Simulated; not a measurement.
# TaC/AlN/NbN: predicting the conductance of a thicker barrier

How it was computed: unnamed code, plane waves with PAW datasets, PBE. Interfaces are relaxed in a short slab (with D3(BJ) where the barrier is layered), set between ideal electrode layers that go on as semi-infinite leads, and the zero-bias conductance G at 300 K comes from T(E) on a typed mesh. The error is the largest of the program's estimates from energy step, mesh, the leads' potential steps and neutrality; its separate bound for narrow resonances between the energies solved isn't counted and can be far larger. The lower electrode is TaC (rock salt 111), the upper NbN (rock salt 111) and the barrier AlN (zinc blende 111), on a net of side 3.14 Å; d is the distance between the electrodes' last planes.

The runs shown:

```tsv
planes in the barrier	d (Å)	G (S/m²)	error (%)	lead step (meV)
4	7.11	1.97e13	64	32
6	9.64	1.30e12	68	32
8	12.17	2.54e11	74	32
```

Task: A further run has 14 planes, d = 19.78 Å. Fit G ∝ exp(−βd) to the rows shown and predict its conductance.

Working: Take y = ln G: 30.61, 27.89 and 26.26. The means are d = 9.64 Å and y = 28.25; Σ(Δd Δy) = −11.01 and Σ(Δd)² = 12.80, so the slope is −0.860 Å⁻¹ (β = 0.860 Å⁻¹). At d = 19.78 Å, y = 28.25 − 0.860 × 10.14 = 19.53, or G = 3.04e8 S/m².

Check: The run gave 8.97e8 S/m², with an error estimate of 126 % and a lead step of 66 meV. The prediction is 0.339 times that, too low by a factor of 3. Step by step the slopes are 1.08, 0.64 and 0.74 Å⁻¹. How much of this is a real bend and how much error of the rows wasn't traced.

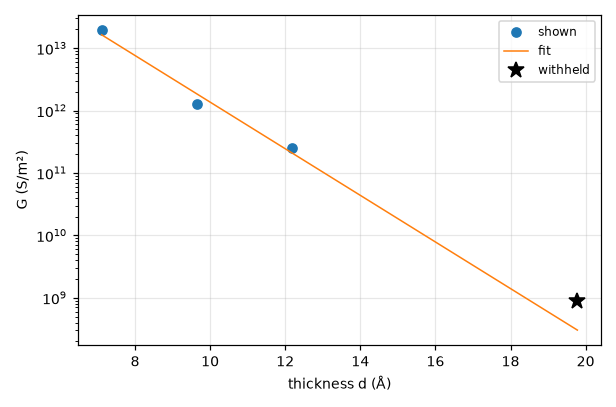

Fit and withheld run.

**Limits.** The interfaces are ideal, one cell wide, strained to a common net and relaxed from one registry with their symmetry kept. PBE's gaps are too small, so true decay constants are likely larger where the Fermi level lies deep in a gap. No spin-orbit coupling, phonons, disorder or image charges enter. The rows shown are chosen by tests on error estimates (under 100 to 120 %), lead steps (under 150 meV, though the program warns over 25), intact interfaces and, for fits, a steady trend in the rows shown; the data set holds 414 series of this kind, and not all pass.

Measured cost of this study's runs, whether or not they are used above (PBE, cutoff 420 eV), all on 4 threads of Arm Neoverse V2, shared host:

| run | formula | atoms | k-mesh | wall time |
| --- | --- | --- | --- | --- |
| cell relaxation | TaC | 6 | 12×12×4 | 6 s |
| cell relaxation | NbN | 6 | 12×12×4 | 6.7 s |
| relaxation of atoms | Ta2Nb2Al3C2N5 | 14 | 8×8×1 | 23 s |
| SCF and transmission | Ta8Nb7Al2C7N10 | 34 | 12×12×1 | 3 min |
| SCF and transmission | Ta8Nb7Al3C7N11 | 36 | 12×12×1 | 3.2 min |
| SCF and transmission | Ta8Nb7Al4C7N12 | 38 | 12×12×1 | 3.2 min |
| SCF and transmission | Ta8Nb7Al7C7N15 | 44 | 12×12×1 | 4 min |

[Logs are printed without paths, hosts, clocks, repeated set-up lines and the standing remarks that a program may print on its own settings, such as how far it seeks lower states.]
